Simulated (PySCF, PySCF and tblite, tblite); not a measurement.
# C6H8O2: a path driven as rotation about a bond, and NMR exchange, part 2 of 2

PySCF and tblite. Atoms count from 0.

### Step 7. Shieldings, saddle of leg 1: PBE0/pcSseg-1

What the job is given:

```
{"job": {"kind": "nmr", "xc": "PBE0", "basis": "pcSseg-1", "pop": false}, "charge": 0, "multiplicity": 1}
C     -3.093589    -0.514668     0.613644
C     -1.885580    -0.798565     0.136276
C     -0.760625     0.128464     0.198596
O     -0.978253     1.340270     0.785174
C      0.469316    -0.230858    -0.226230
C      1.623368     0.677340    -0.275043
C      2.947814    -0.031052    -0.452011
O      1.534753     1.883523    -0.219179
H     -3.296594     0.428085     1.095188
H     -3.908803    -1.214219     0.554445
H     -1.681146    -1.750919    -0.331287
H     -1.400857     1.955578     0.179123
H      0.630291    -1.242997    -0.564713
H      2.953753    -0.559921    -1.403243
H      3.085564    -0.759732     0.344001
H      3.760589     0.689672    -0.434742
```

Output:

```text
coarse grid: 13648 points
cycle   1  E = -383.1137038262  dE =  1.271e+00  |g| = 9.705e-01  |ddm| = 3.664e+00
cycle   2  E = -382.5993410676  dE =  5.144e-01  |g| = 1.866e+00  |ddm| = 3.415e+00
cycle   3  E = -383.2849953908  dE = -6.857e-01  |g| = 2.829e-01  |ddm| = 2.780e+00
cycle   4  E = -383.3010123007  dE = -1.602e-02  |g| = 8.957e-02  |ddm| = 3.066e-01
cycle   5  E = -383.3022357748  dE = -1.223e-03  |g| = 3.390e-02  |ddm| = 9.059e-02
cycle   6  E = -383.3024840888  dE = -2.483e-04  |g| = 7.469e-03  |ddm| = 3.372e-02
cycle   7  E = -383.3024941846  dE = -1.010e-05  |g| = 3.733e-03  |ddm| = 8.466e-03
cycle   8  E = -383.3024974825  dE = -3.298e-06  |g| = 8.546e-04  |ddm| = 4.010e-03
final grid: 132640 points
cycle   9  E = -383.3712394316  dE = -2.175e-05  |g| = 1.371e-02  |ddm| = 3.991e-02
cycle  10  E = -383.3711493953  dE =  9.004e-05  |g| = 2.576e-02  |ddm| = 3.375e-02
cycle  11  E = -383.3712750808  dE = -1.257e-04  |g| = 2.860e-03  |ddm| = 2.484e-02
cycle  12  E = -383.3712767345  dE = -1.654e-06  |g| = 4.276e-04  |ddm| = 2.729e-03
cycle  13  E = -383.3712767669  dE = -3.238e-08  |g| = 1.480e-04  |ddm| = 5.400e-04
cycle  14  E = -383.3712767716  dE = -4.670e-09  |g| = 4.429e-05  |ddm| = 1.562e-04
cycle  15  E = -383.3712767720  dE = -4.545e-10  |g| = 1.631e-05  |ddm| = 5.571e-05
converged SCF energy = -383.3712767720

GIAO shielding tensors (ppm)
atom      isotropic    diamagn.    paramagn.     s11        s22        s33       span
  0 C       56.725     252.609    -195.884    -61.245     53.830    177.591    238.835
  1 C       42.613     256.724    -214.112    -71.656     56.694    142.800    214.455
  2 C       18.204     249.710    -231.506    -73.462     23.267    104.806    178.268
  3 O      244.190     390.665    -146.475    153.496    209.122    369.952    216.457
  4 C       63.889     262.079    -198.191    -25.445     86.492    130.619    156.064
  5 C      -11.873     244.154    -256.027    -99.880    -36.721    100.982    200.862
  6 C      152.163     252.900    -100.737    131.025    135.333    190.133     59.108
  7 O     -344.159     402.105    -746.265   -981.775   -403.703    353.000   1334.775
  8 H       25.327      31.162      -5.835     21.953     24.188     29.841      7.888
  9 H       25.804      27.795      -1.991     23.261     25.356     28.796      5.536
 10 H       25.279      32.591      -7.312     23.036     23.765     29.037      6.001
 11 H       29.582      33.581      -3.999     23.326     24.136     41.283     17.957
 12 H       25.864      36.315     -10.451     22.149     24.263     31.180      9.031
 13 H       29.457      29.463      -0.006     26.569     29.028     32.775      6.206
 14 H       29.390      29.808      -0.418     26.534     29.265     32.372      5.838
 15 H       29.740      27.864       1.876     26.613     28.091     34.515      7.902
```

Wall time 27 s (1 thread of Intel Xeon Platinum 8375C at 2.90GHz, shared host); peak memory 0.8 GiB.

Key values: HOMO -6.95 eV, LUMO -1.93 eV; dipole 3.34 D.

Orbitals, density, ELF and potential are computed afterwards from the orbital file.

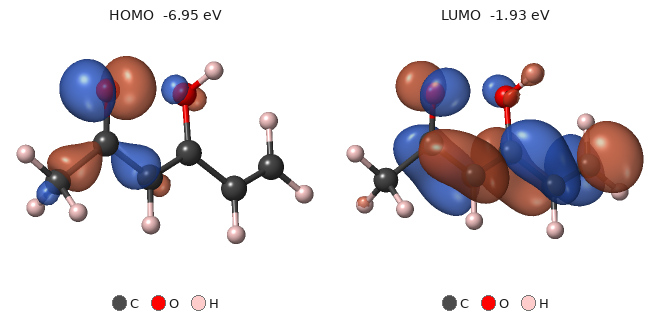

PBE0/pcSseg-1 orbitals near the gap, drawn at the value that encloses 70 % of each; the two colours are the two signs.

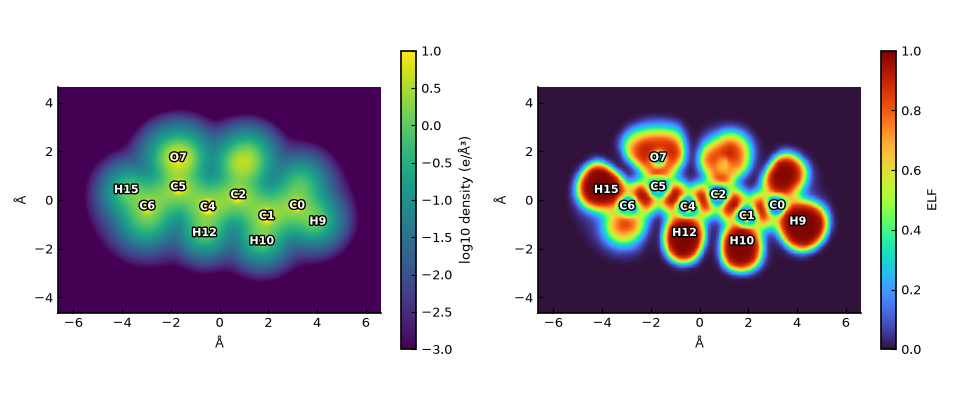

Density (left) and ELF (right) in a plane through or near 11 of the atoms.

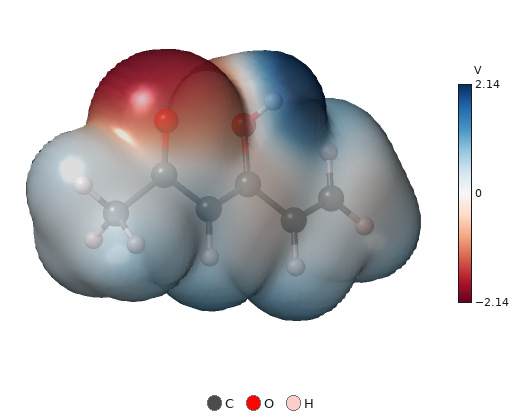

Electrostatic potential on the surface of density 0.002 e/bohr³; red is low, blue high. It runs from -1.90 V near O7 to 2.14 V near H11.

### Step 8. Shieldings, end: PBE0/pcSseg-1

What the job is given:

```
{"job": {"kind": "nmr", "xc": "PBE0", "basis": "pcSseg-1", "pop": false}, "charge": 0, "multiplicity": 1}
C     -3.101343    -0.463982     0.417524
C     -1.832243    -0.734016     0.126078
C     -0.734053     0.229411     0.107065
O     -0.978050     1.513866     0.389999
C      0.520850    -0.188921    -0.196393
C      1.698090     0.675568    -0.244600
C      2.971495    -0.061104    -0.612748
O      1.687145     1.865544    -0.018473
H     -3.463185     0.519934     0.677611
H     -3.850265    -1.235876     0.409048
H     -1.546727    -1.745323    -0.123180
H     -1.914363     1.651540     0.580953
H      0.669677    -1.233716    -0.417958
H      2.865467    -0.505658    -1.600184
H      3.157621    -0.858394     0.103640
H      3.810438     0.629038    -0.614570
```

Output:

```text
coarse grid: 13648 points
cycle   1  E = -383.1151422634  dE =  1.310e+00  |g| = 9.685e-01  |ddm| = 3.685e+00
cycle   2  E = -380.8737631242  dE =  2.241e+00  |g| = 2.633e+00  |ddm| = 3.240e+00
cycle   3  E = -383.1599199044  dE = -2.286e+00  |g| = 7.262e-01  |ddm| = 3.041e+00
cycle   4  E = -383.2972465157  dE = -1.373e-01  |g| = 1.871e-01  |ddm| = 6.453e-01
cycle   5  E = -383.3032237329  dE = -5.977e-03  |g| = 1.274e-01  |ddm| = 3.034e-01
cycle   6  E = -383.3071797278  dE = -3.956e-03  |g| = 3.766e-02  |ddm| = 1.470e-01
cycle   7  E = -383.3075085753  dE = -3.288e-04  |g| = 1.152e-02  |ddm| = 3.430e-02
cycle   8  E = -383.3075353608  dE = -2.679e-05  |g| = 3.866e-03  |ddm| = 1.470e-02
cycle   9  E = -383.3075390289  dE = -3.668e-06  |g| = 1.587e-03  |ddm| = 5.443e-03
final grid: 132640 points
cycle  10  E = -383.3759552480  dE = -2.269e-05  |g| = 1.344e-02  |ddm| = 4.078e-02
cycle  11  E = -383.3758646085  dE =  9.064e-05  |g| = 2.564e-02  |ddm| = 3.208e-02
cycle  12  E = -383.3759897319  dE = -1.251e-04  |g| = 2.621e-03  |ddm| = 2.471e-02
cycle  13  E = -383.3759911800  dE = -1.448e-06  |g| = 4.132e-04  |ddm| = 2.700e-03
cycle  14  E = -383.3759912108  dE = -3.077e-08  |g| = 1.675e-04  |ddm| = 5.237e-04
cycle  15  E = -383.3759912171  dE = -6.303e-09  |g| = 3.592e-05  |ddm| = 1.708e-04
cycle  16  E = -383.3759912173  dE = -2.558e-10  |g| = 1.935e-05  |ddm| = 5.211e-05
converged SCF energy = -383.3759912173

GIAO shielding tensors (ppm)
atom      isotropic    diamagn.    paramagn.     s11        s22        s33       span
  0 C       66.858     255.121    -188.263    -49.721     69.195    181.098    230.819
  1 C       43.367     257.369    -214.002    -72.794     59.758    143.136    215.931
  2 C       24.181     250.032    -225.852    -58.753     15.334    115.961    174.714
  3 O      202.396     390.211    -187.815     85.003    200.372    321.815    236.812
  4 C       75.955     260.954    -184.999     -2.902     99.919    130.849    133.751
  5 C       -8.986     243.047    -252.033    -96.646    -31.945    101.633    198.278
  6 C      152.005     252.825    -100.819    128.520    136.960    190.537     62.016
  7 O     -343.472     401.606    -745.078   -991.682   -393.421    354.685   1346.367
  8 H       26.190      32.161      -5.970     22.947     25.184     30.440      7.493
  9 H       25.964      28.282      -2.318     23.769     24.835     29.289      5.519
 10 H       25.410      33.079      -7.670     23.197     23.478     29.555      6.358
 11 H       26.101      34.158      -8.057     18.143     25.938     34.223     16.080
 12 H       26.423      36.423     -10.000     23.305     24.142     31.822      8.517
 13 H       29.431      29.510      -0.079     26.501     29.251     32.541      6.040
 14 H       29.443      29.733      -0.291     26.464     29.355     32.509      6.045
 15 H       29.850      27.766       2.084     26.724     28.185     34.642      7.918
```

It took 20 s on 1 thread of Intel Xeon Platinum 8375C at 2.90GHz, shared host; peak memory 0.83 GiB.

In short: HOMO -6.73 eV, LUMO -1.90 eV; dipole 4.55 D.

### Step 9. The path in numbers

What the job is given:

```
{"job": {"smiles": "C=CC(O)=CC(C)=O", "charge": 0, "mult": 1, "motion": "rotation", "what": "enol ether", "atoms": [2, 3], "drives": [{"terms": [["t", [1, 2, 3, 11], 0.5], ["t", [4, 2, 3, 11], 0.5]], "by": 180, "n": 12}], "study": "path", "level": {"kind": "nmr", "xc": "PBE0", "basis": "pcSseg-1"}, "fields": [80, 100, 800], "first": 1, "seed": 795, "kind": "path"}, "charge": 0, "multiplicity": 1}
C     -3.184862    -0.514986     0.448742
C     -1.936888    -0.866296     0.158056
C     -0.834470     0.087824     0.119444
O     -1.126965     1.347702     0.406111
C      0.435612    -0.308692    -0.199895
C      1.522580     0.633341    -0.241600
C      2.874706     0.078049    -0.606683
O      1.368067     1.831816     0.005746
H     -3.429080     0.509965     0.671519
H     -3.988164    -1.230567     0.471912
H     -1.675101    -1.889584    -0.068924
H     -0.276131     1.867501     0.335171
H      0.635341    -1.341805    -0.426800
H      2.829242    -0.381800    -1.591927
H      3.163434    -0.686859     0.111552
H      3.615080     0.873336    -0.609752
```

Output:

```text
stationary points (kcal/mol above the start)
  n  kind          group   xTB      DFT    lowest mode
  0  minimum      Cs       0.00     0.00      71.2
  1  saddle       C1      16.59    20.30    -513.2
  2  minimum      Cs      12.01    17.37      50.7

GFN2-xTB energies: T/K, barrier G, reaction G (kcal/mol), k forward, k back (1/s)
 150.00    15.61    11.68   1.14e-10    1.2e+07
 200.00    15.56    11.61   8.25e-05   4.01e+08
 250.00    15.52    11.53      0.284    3.4e+09
 298.15    15.47    11.44       56.5   1.38e+10
 350.00    15.43    11.35   3.37e+03   4.09e+10
 400.00    15.40    11.25   6.46e+04   9.03e+10
 500.00    15.34    11.05    4.1e+06   2.77e+11

PBE0/pcSseg-1 + D3(BJ) energies: T/K, barrier G, reaction G (kcal/mol), k forward, k back (1/s)
 150.00    19.32    17.04   4.45e-16   3.01e+09
 200.00    19.27    16.97   7.24e-09   2.52e+10
 250.00    19.23    16.89   0.000162   9.35e+10
 298.15    19.19    16.80      0.107   2.22e+11
 350.00    19.14    16.70       16.2   4.37e+11
 400.00    19.11    16.61        605   7.16e+11
 500.00    19.05    16.41   9.79e+04   1.45e+12
```

Barriers by level (kcal/mol; entropies in cal/(mol K)). Zero-point and thermal terms come from xTB in every row. ΔG‡ leaves symmetry out; the rate counts equivalent paths (a factor of 2); effective ΔG‡, where given, is the barrier that would give that rate by Eyring's equation alone:

```tsv
level	ΔE‡	with zero-point	ΔH‡	ΔS‡	ΔG‡ (298 K)	ΔE of reaction	k at 298 K (1/s)	effective ΔG‡
GFN2-xTB	16.59	15.71	15.86	1.3	15.47	12.01	56	15.06
PBE0/pcSseg-1 + D3(BJ)	20.30	19.42	19.57	1.3	19.19	17.37	0.11	18.78
```

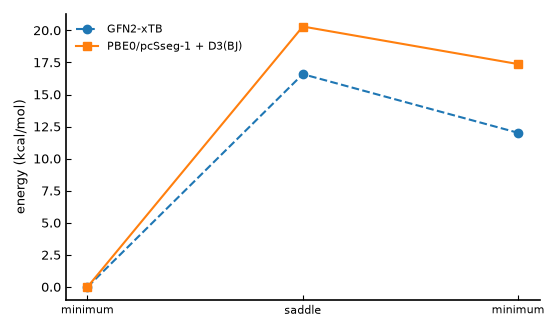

The xTB stationary points, at both levels.

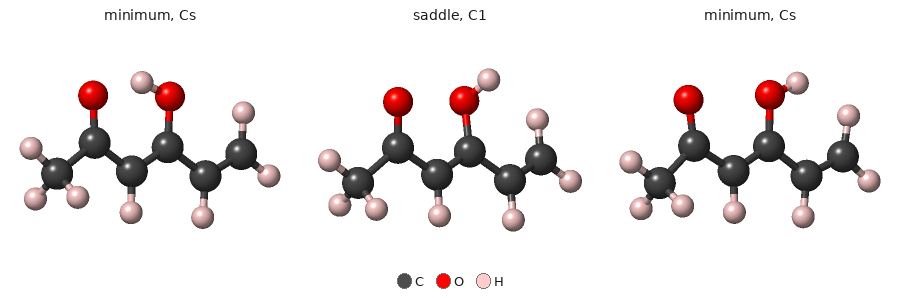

The stationary points in order.

Sites that the driver pairs across this motion, and where their lines would merge (no couplings; faster rotations, inversion at nitrogen or exchange between molecules can average them sooner):

```tsv
nucleus	sites: shielding (ppm)	proton frequency (MHz)	spread (Hz)	coalescence (K)	lines at 298 K
17O	O7: -184.4; O7 (end): -343.5	800	17258	not given	–
1H	H11: 17.49; H11 (end): 26.10	800	6890	not given	–
13C	C0: 52.2; C0 (end): 66.9	800	2955	not given	–
13C	C2: 9.7; C2 (end): 24.2	800	2919	not given	–
17O	O3: 180.4; O3 (end): 202.4	800	2383	not given	–
13C	C5: -19.5; C5 (end): -9.0	800	2123	not given	–
13C	C4: 82.0; C4 (end): 76.0	800	1224	not given	–
1H	H8: 24.91; H8 (end): 26.19	800	1025	not given	–
```

A dash: the driver gave no coalescence for this row (it judged the minor form too scarce).

Rows that set an atom against itself at the end compare its shielding in the two forms.

Lines of quadrupolar nuclei are broad, so their coalescence could hardly be seen.

### Step 10. Results

The summary covers parts 1 to 2.

| quantity | value |
| --- | --- |
| barrier (PBE0/pcSseg-1 + D3(BJ)) | ΔE‡ 20.3, ΔG‡(298 K) 19.2 kcal/mol |
| barrier (GFN2-xTB) | ΔE‡ 16.6 kcal/mol |
| rate at 298 K | 0.11 s⁻¹ |
| end of the path | 17.4 kcal/mol from the start |

In words: The barrier is 20.3 kcal/mol at the DFT level (xTB: 16.6); with thermal terms and the count of paths the DFT value gives a rate of 0.11 s⁻¹ at 298 K. An error of 1.4 kcal/mol changes that rate tenfold.
